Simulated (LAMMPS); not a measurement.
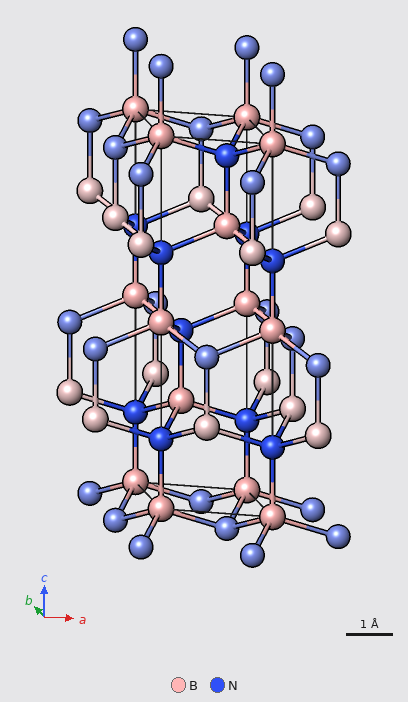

**Figure 1.** The structure as given in the input (ball-and-stick view of the cell of the calculation, seen slightly off an axis; neighbours outside the cell are drawn fainter). Near neighbours in the crystal (not all of them lie inside the picture): B has 4 N at 1.56 to 1.58 Å; N has 4 B at 1.56 to 1.58 Å.

## Geometry relaxation, with input and output: BN

- system: BN (P6₃mc, 8 atoms in the cell)
- method: classical potential BNC.tersoff (style tersoff) (LAMMPS 22 Jul 2025 update 4)

The structure was built on a prototype by a generator. The geometry comes from this level: r2SCAN.

Input:
```
units metal
boundary p p p
atom_style atomic
read_data data.lmp
pair_style tersoff
pair_coeff * * BNC.tersoff B N
thermo_style custom step pe press pxx pyy pzz pyz pxz pxy vol fmax
thermo_modify format float %.8f
dump 1 all custom 10 dump.lmp id type x y z fx fy fz
dump_modify 1 sort id format float %.8f
thermo 10
fix 1 all box/relax tri 0.0 vmax 0.001
min_style cg
minimize 0.0 1.0e-6 400 4000
minimize 0.0 1.0e-6 400 4000
unfix 1
undump 1
write_dump all custom end.lmp id type x y z modify sort id format float %.8f
run 0
```

File data.lmp:
```
crystal

8 atoms
2 atom types

0.0 2.54799759 xlo xhi
0.0 2.20663064 ylo yhi
0.0 8.37536060 zlo zhi
-1.27399879 -0.00000000 0.00000000 xy xz yz

Masses

1 10.8100
2 14.0070

Atoms

1 1 -1.27399879 2.20663064 0.00326163
2 1 -0.00000000 1.47108709 2.09123712
3 1 2.54799759 0.00000000 4.19094193
4 1 1.27399879 0.73554355 6.27891742
5 2 1.27399879 2.20663064 1.56610733
6 2 -0.00000000 1.47108709 3.66783445
7 2 0.00000000 0.00000000 5.75378762
8 2 1.27399879 0.73554355 7.85551475
```

Machine: 1 thread of Arm Neoverse V2, 24 GiB of memory available, shared host.

Run as:
```bash
lmp -in in.lmp -log none -nocite
```

The program's output:
```
using 1 OpenMP thread(s) per MPI task
Reading data file ...
  triclinic box = (0 0 0) to (2.5479976 2.2066306 8.3753606) with tilt (-1.2739988 -0 0)
WARNING: Triclinic box skew is large. LAMMPS will run inefficiently. (src/src/domain.cpp:221)
  1 by 1 by 1 MPI processor grid
  reading atoms ...
  8 atoms
  read_data CPU = 0.000 seconds
Neighbor list info ...
  max neighbors/atom: 2000, page size: 100000
  master list distance cutoff = 4.1
  ghost atom cutoff = 4.1
  binsize = 2.05, bins = 2 2 5
  1 neighbor lists, perpetual/occasional/extra = 1 0 0
  (1) pair tersoff, perpetual
      attributes: full, newton on
      pair build: full/bin/atomonly
      stencil: full/bin/3d
      bin: standard
Setting up cg style minimization ...
  Unit style    : metal
  Current step  : 0
WARNING: Energy due to 6 extra global DOFs will be included in minimizer energies
 (src/src/min.cpp:222)
Per MPI rank memory allocation (min/avg/max) = 4.201 | 4.201 | 4.201 Mbytes
   Step         PotEng         Press           Pxx            Pyy            Pzz            Pyz            Pxz            Pxy           Volume          Fmax
         0  -61.63576861 -379503.49236213 -360905.72752771 -360905.70709627 -416699.04246240 -0.00000000 -0.00353650 0.00062698 47.09037747 0.27251995
        10  -61.90273204 -289991.91642946 -274887.98691133 -274921.55868826 -320166.20368881 -0.00005119 -0.00378289 17628.51966716 45.81896502 0.25779091
        20  -62.08787396 -188876.80946109 -178346.50840726 -178434.41765304 -209849.50232295 -0.00008046 -0.00387372 32883.33900357 44.57885555 0.22885361
        30  -62.18867472 -75517.68057179 -70899.85968745 -70925.22942228 -84727.95260562 -0.00006087 -0.00353863 38843.99501077 43.37117455 0.17716422
        40  -62.21210463 39.35571157 288.73458430 274.81036945 -445.47781904 0.00001746 -0.00081544 3223.44875971 42.64871407 0.08837858
        50  -62.21271487 -4.77679364 47.61467012 -8.23640939 -53.70864165 0.00000286 -0.00020300 185.48517317 42.64907237 0.00102429
        60  -62.21271510 1.23261825 4.42100139 4.27459648 -4.99774312 -0.00000090 0.00002808 5.17815819 42.64901750 0.00007510
        70  -62.21271510 0.00893584 -0.03591886 0.31815140 -0.25542503 0.00000039 -0.00001150 -0.02418225 42.64902869 0.00000355
        80  -62.21271510 0.00373739 0.00757162 0.02066558 -0.01702501 -0.00000003 -0.00000295 -0.00312761 42.64902874 0.00000026
        81  -62.21271510 -0.00155248 -0.01633741 0.00462144 0.00705852 0.00000000 -0.00000624 -0.01310829 42.64902879 0.00000012
Loop time of 0.00225031 on 1 procs for 81 steps with 8 atoms

91.9% CPU use with 1 MPI tasks x 1 OpenMP threads

Minimization stats:
  Stopping criterion = force tolerance
  Energy initial, next-to-last, final =
     -61.6357686069115  -62.2127151005761   -62.212715100576
  Force two-norm initial, final = 19.372848 7.3167888e-07
  Force max component initial, final = 12.247412 4.4853146e-07
  Final line search alpha, max atom move = 1 4.4853146e-07
  Iterations, force evaluations = 81 121

MPI task timing breakdown:
Section |  min time  |  avg time  |  max time  |%varavg| %total
---------------------------------------------------------------
Pair    | 0.0013495  | 0.0013495  | 0.0013495  |   0.0 | 59.97
Neigh   | 0          | 0          | 0          |   0.0 |  0.00
Comm    | 0.00011692 | 0.00011692 | 0.00011692 |   0.0 |  5.20
Output  | 0.00017725 | 0.00017725 | 0.00017725 |   0.0 |  7.88
Modify  | 0          | 0          | 0          |   0.0 |  0.00
Other   |            | 0.0006066  |            |       | 26.96

Nlocal:              8 ave           8 max           8 min
Histogram: 1 0 0 0 0 0 0 0 0 0
Nghost:            304 ave         304 max         304 min
Histogram: 1 0 0 0 0 0 0 0 0 0
Neighs:              0 ave           0 max           0 min
Histogram: 1 0 0 0 0 0 0 0 0 0
FullNghs:          372 ave         372 max         372 min
Histogram: 1 0 0 0 0 0 0 0 0 0

Total # of neighbors = 372
Ave neighs/atom = 46.5
Neighbor list builds = 0
Dangerous builds = 0
Setting up cg style minimization ...
  Unit style    : metal
  Current step  : 81
WARNING: Energy due to 6 extra global DOFs will be included in minimizer energies
 (src/src/min.cpp:222)
Per MPI rank memory allocation (min/avg/max) = 5.452 | 5.452 | 5.452 Mbytes
   Step         PotEng         Press           Pxx            Pyy            Pzz            Pyz            Pxz            Pxy           Volume          Fmax
        81  -62.21271510 -0.00155248 -0.01633740 0.00462144 0.00705852 0.00000000 -0.00000624 -0.01310829 42.64902879 0.00000012
        82  -62.21271510 0.00082439 0.00357933 0.00079716 -0.00190333 0.00000000 -0.00000592 0.00032241 42.64902877 0.00000014
Loop time of 7.1766e-05 on 1 procs for 1 steps with 8 atoms

0.0% CPU use with 1 MPI tasks x 1 OpenMP threads

Minimization stats:
  Stopping criterion = force tolerance
  Energy initial, next-to-last, final =
      -62.212715100576   -62.212715100576   -62.212715100576
  Force two-norm initial, final = 7.1362724e-07 3.2626304e-07
  Force max component initial, final = 4.3489241e-07 1.4435667e-07
  Final line search alpha, max atom move = 1 1.4435667e-07
  Iterations, force evaluations = 1 2

MPI task timing breakdown:
Section |  min time  |  avg time  |  max time  |%varavg| %total
---------------------------------------------------------------
Pair    | 3.6131e-05 | 3.6131e-05 | 3.6131e-05 |   0.0 | 50.35
Neigh   | 0          | 0          | 0          |   0.0 |  0.00
Comm    | 3.222e-06  | 3.222e-06  | 3.222e-06  |   0.0 |  4.49
Output  | 0          | 0          | 0          |   0.0 |  0.00
Modify  | 0          | 0          | 0          |   0.0 |  0.00
Other   |            | 3.241e-05  |            |       | 45.16

Nlocal:              8 ave           8 max           8 min
Histogram: 1 0 0 0 0 0 0 0 0 0
Nghost:            336 ave         336 max         336 min
Histogram: 1 0 0 0 0 0 0 0 0 0
Neighs:              0 ave           0 max           0 min
Histogram: 1 0 0 0 0 0 0 0 0 0
FullNghs:          380 ave         380 max         380 min
Histogram: 1 0 0 0 0 0 0 0 0 0

Total # of neighbors = 380
Ave neighs/atom = 47.5
Neighbor list builds = 0
Dangerous builds = 0
WARNING: No fixes with time integration, atoms won't move
Setting up Verlet run ...
  Unit style    : metal
  Current step  : 82
  Time step     : 0.001
Per MPI rank memory allocation (min/avg/max) = 3.076 | 3.076 | 3.076 Mbytes
   Step         PotEng         Press           Pxx            Pyy            Pzz            Pyz            Pxz            Pxy           Volume          Fmax
        82  -62.21271510 0.00082438 0.00357933 0.00079716 -0.00190334 0.00000000 -0.00000592 0.00032241 42.64902877 0.00000014
Loop time of 8.83e-07 on 1 procs for 0 steps with 8 atoms

0.0% CPU use with 1 MPI tasks x 1 OpenMP threads

MPI task timing breakdown:
Section |  min time  |  avg time  |  max time  |%varavg| %total
---------------------------------------------------------------
Pair    | 0          | 0          | 0          |   0.0 |  0.00
Neigh   | 0          | 0          | 0          |   0.0 |  0.00
Comm    | 0          | 0          | 0          |   0.0 |  0.00
Output  | 0          | 0          | 0          |   0.0 |  0.00
Modify  | 0          | 0          | 0          |   0.0 |  0.00
Other   |            | 8.83e-07   |            |       |100.00

Nlocal:              8 ave           8 max           8 min
Histogram: 1 0 0 0 0 0 0 0 0 0
Nghost:            336 ave         336 max         336 min
Histogram: 1 0 0 0 0 0 0 0 0 0
Neighs:              0 ave           0 max           0 min
Histogram: 1 0 0 0 0 0 0 0 0 0
FullNghs:          380 ave         380 max         380 min
Histogram: 1 0 0 0 0 0 0 0 0 0

Total # of neighbors = 380
Ave neighs/atom = 47.5
Neighbor list builds = 0
Dangerous builds = 0
```

Trajectory as extended XYZ (Å, eV, eV/Å), 11 frames, from step=0 to step=82:
```
8
Lattice="2.5480 0.0000 0.0000 -1.2740 2.2066 0.0000 0.0000 0.0000 8.3754" Properties=species:S:1:pos:R:3:forces:R:3 step=0 energy=-61.63577 pressure_GPa=-37.95
B     0.0000    0.0000    0.0033    0.0000   0.0000  -0.0250
B     0.0000    1.4711    2.0912    0.0000   0.0000   0.2341
B     0.0000    0.0000    4.1909    0.0000   0.0000  -0.0250
B     1.2740    0.7355    6.2789    0.0000   0.0000   0.2341
N     2.5480    0.0000    1.5661    0.0000   0.0000   0.0634
N     0.0000    1.4711    3.6678    0.0000   0.0000  -0.2725
N     0.0000    0.0000    5.7538    0.0000   0.0000   0.0634
N     1.2740    0.7355    7.8555    0.0000   0.0000  -0.2725
8
Lattice="2.5260 0.0000 0.0000 -1.2733 2.1876 0.0000 0.0000 0.0000 8.2916" Properties=species:S:1:pos:R:3:forces:R:3 step=10 energy=-61.90273 pressure_GPa=-29.00
B     0.0110    0.0095    0.0451   -0.0749  -0.0008  -0.0540
B     0.0041    1.4679    2.1124   -0.0833  -0.0008   0.2199
B     0.0110    0.0095    4.1909    0.0749   0.0008  -0.0540
B     1.2706    0.7387    6.2582    0.0833   0.0008   0.2199
N     2.5370    0.0095    1.5924    0.0746   0.0008   0.0919
N     0.0041    1.4679    3.6728   -0.0836  -0.0009  -0.2578
N     0.0110    0.0095    5.7382   -0.0746  -0.0008   0.0919
N     1.2706    0.7387    7.8186    0.0836   0.0009  -0.2578
8
Lattice="2.5043 0.0000 0.0000 -1.2706 2.1688 0.0000 0.0000 0.0000 8.2079" Properties=species:S:1:pos:R:3:forces:R:3 step=20 energy=-62.08787 pressure_GPa=-18.89
B     0.0217    0.0189    0.0868   -0.1405  -0.0025  -0.0895
B     0.0094    1.4648    2.1336   -0.1567  -0.0026   0.1921
B     0.0220    0.0189    4.1908    0.1405   0.0025  -0.0895
B     1.2681    0.7419    6.2376    0.1567   0.0026   0.1921
N     2.5263    0.0189    1.6187    0.1399   0.0025   0.1262
N     0.0094    1.4648    3.6777   -0.1572  -0.0026  -0.2289
N     0.0217    0.0189    5.7227   -0.1399  -0.0025   0.1262
N     1.2681    0.7419    7.7816    0.1572   0.0026  -0.2289
8
Lattice="2.4828 0.0000 0.0000 -1.2630 2.1502 0.0000 0.0000 0.0000 8.1241" Properties=species:S:1:pos:R:3:forces:R:3 step=30 energy=-62.18867 pressure_GPa=-7.55
B     0.0320    0.0282    0.1284   -0.1549  -0.0026  -0.1263
B     0.0175    1.4617    2.1550   -0.1767  -0.0029   0.1420
B     0.0331    0.0282    4.1905    0.1549   0.0026  -0.1263
B     1.2674    0.7450    6.2171    0.1767   0.0029   0.1420
N     2.5160    0.0282    1.6453    0.1543   0.0026   0.1602
N     0.0175    1.4617    3.6824   -0.1772  -0.0029  -0.1759
N     0.0320    0.0282    5.7074   -0.1543  -0.0026   0.1602
N     1.2674    0.7450    7.7444    0.1772   0.0029  -0.1759
8
Lattice="2.4701 0.0000 0.0000 -1.2407 2.1392 0.0000 0.0000 0.0000 8.0712" Properties=species:S:1:pos:R:3:forces:R:3 step=40 energy=-62.21210 pressure_GPa=0.00
B     0.0379    0.0337    0.1533    0.0456   0.0005  -0.0699
B     0.0338    1.4598    2.1694    0.0344   0.0004   0.0400
B     0.0400    0.0337    4.1889   -0.0456  -0.0005  -0.0699
B     1.2735    0.7468    6.2050   -0.0344  -0.0004   0.0400
N     2.5101    0.0337    1.6638   -0.0454  -0.0005   0.0884
N     0.0338    1.4598    3.6841    0.0346   0.0004  -0.0585
N     0.0379    0.0337    5.6994    0.0454   0.0005   0.0884
N     1.2735    0.7468    7.7197   -0.0346  -0.0004  -0.0585
8
Lattice="2.4705 0.0000 0.0000 -1.2354 2.1395 0.0000 0.0000 0.0000 8.0688" Properties=species:S:1:pos:R:3:forces:R:3 step=50 energy=-62.21271 pressure_GPa=-0.00
B     0.0388    0.0336    0.1533   -0.0010  -0.0002   0.0003
B     0.0385    1.4599    2.1705   -0.0006  -0.0002  -0.0005
B     0.0387    0.0335    4.1877    0.0010   0.0002   0.0003
B     1.2741    0.7467    6.2049    0.0006   0.0002  -0.0005
N     2.5092    0.0335    1.6662    0.0010   0.0002   0.0001
N     0.0385    1.4599    3.6834   -0.0005  -0.0002   0.0001
N     0.0388    0.0336    5.7006   -0.0010  -0.0002   0.0001
N     1.2741    0.7467    7.7178    0.0005   0.0002   0.0001
8
Lattice="2.4705 0.0000 0.0000 -1.2353 2.1395 0.0000 0.0000 0.0000 8.0687" Properties=species:S:1:pos:R:3:forces:R:3 step=60 energy=-62.21272 pressure_GPa=0.00
B     0.0388    0.0336    0.1533   -0.0001   0.0000   0.0000
B     0.0387    1.4599    2.1705    0.0000   0.0000  -0.0001
B     0.0387    0.0336    4.1877    0.0001   0.0000   0.0000
B     1.2740    0.7467    6.2049    0.0000   0.0000  -0.0001
N     2.5092    0.0336    1.6662    0.0001   0.0000   0.0000
N     0.0387    1.4599    3.6834    0.0000   0.0000   0.0000
N     0.0388    0.0336    5.7006   -0.0001   0.0000   0.0000
N     1.2740    0.7467    7.7177    0.0000   0.0000   0.0000
8
Lattice="2.4705 0.0000 0.0000 -1.2353 2.1395 0.0000 0.0000 0.0000 8.0687" Properties=species:S:1:pos:R:3:forces:R:3 step=70 energy=-62.21272 pressure_GPa=0.00
B     0.0387    0.0336    0.1533    0.0000   0.0000   0.0000
B     0.0387    1.4599    2.1705    0.0000   0.0000   0.0000
B     0.0387    0.0336    4.1877    0.0000   0.0000   0.0000
B     1.2740    0.7467    6.2049    0.0000   0.0000   0.0000
N     2.5093    0.0336    1.6662    0.0000   0.0000   0.0000
N     0.0387    1.4599    3.6834    0.0000   0.0000   0.0000
N     0.0387    0.0336    5.7006    0.0000   0.0000   0.0000
N     1.2740    0.7467    7.7177    0.0000   0.0000   0.0000
8
Lattice="2.4705 0.0000 0.0000 -1.2353 2.1395 0.0000 0.0000 0.0000 8.0687" Properties=species:S:1:pos:R:3:forces:R:3 step=80 energy=-62.21272 pressure_GPa=0.00
B     0.0387    0.0336    0.1533    0.0000   0.0000   0.0000
B     0.0387    1.4599    2.1705    0.0000   0.0000   0.0000
B     0.0387    0.0336    4.1877    0.0000   0.0000   0.0000
B     1.2740    0.7467    6.2049    0.0000   0.0000   0.0000
N     2.5093    0.0336    1.6662    0.0000   0.0000   0.0000
N     0.0387    1.4599    3.6834    0.0000   0.0000   0.0000
N     0.0387    0.0336    5.7006    0.0000   0.0000   0.0000
N     1.2740    0.7467    7.7177    0.0000   0.0000   0.0000
8
Lattice="2.4705 0.0000 0.0000 -1.2353 2.1395 0.0000 0.0000 0.0000 8.0687" Properties=species:S:1:pos:R:3:forces:R:3 step=81 energy=-62.21272 pressure_GPa=-0.00
B     0.0387    0.0336    0.1533    0.0000   0.0000   0.0000
B     0.0387    1.4599    2.1705    0.0000   0.0000   0.0000
B     0.0387    0.0336    4.1877    0.0000   0.0000   0.0000
B     1.2740    0.7467    6.2049    0.0000   0.0000   0.0000
N     2.5093    0.0336    1.6662    0.0000   0.0000   0.0000
N     0.0387    1.4599    3.6834    0.0000   0.0000   0.0000
N     0.0387    0.0336    5.7006    0.0000   0.0000   0.0000
N     1.2740    0.7467    7.7177    0.0000   0.0000   0.0000
8
Lattice="2.4705 0.0000 0.0000 -1.2353 2.1395 0.0000 0.0000 0.0000 8.0687" Properties=species:S:1:pos:R:3:forces:R:3 step=82 energy=-62.21272 pressure_GPa=0.00
B    -1.1965    2.1731    0.1533    0.0000   0.0000   0.0000
B     0.0387    1.4599    2.1705    0.0000   0.0000   0.0000
B     2.5093    0.0336    4.1877    0.0000   0.0000   0.0000
B     1.2740    0.7467    6.2049    0.0000   0.0000   0.0000
N     2.5093    0.0336    1.6662    0.0000   0.0000   0.0000
N     0.0387    1.4599    3.6834    0.0000   0.0000   0.0000
N    -1.1965    2.1731    5.7006    0.0000   0.0000   0.0000
N     1.2740    0.7467    7.7177    0.0000   0.0000   0.0000
```

Key numbers:

```json
{"quantity": "outcome", "value": "converged"}
{"quantity": "space group (tolerance 0.01 Å)", "value": "P6₃mc (186)"}
{"quantity": "potential energy", "value": "−62.2127 eV"}
{"quantity": "pressure", "value": "0.00 GPa"}
{"quantity": "final volume", "value": "42.65 Å³"}
{"quantity": "final cell", "value": "a = 2.471 Å, b = 2.471 Å, c = 8.069 Å, α = 90.00°, β = 90.00°, γ = 120.00°"}
{"quantity": "peak memory", "value": "0.03 GiB"}
```

The LAMMPS run behind this (8 atoms in its input) took 0.11 s of wall time on one thread of Arm Neoverse V2. The machine was shared, so the time is rough.
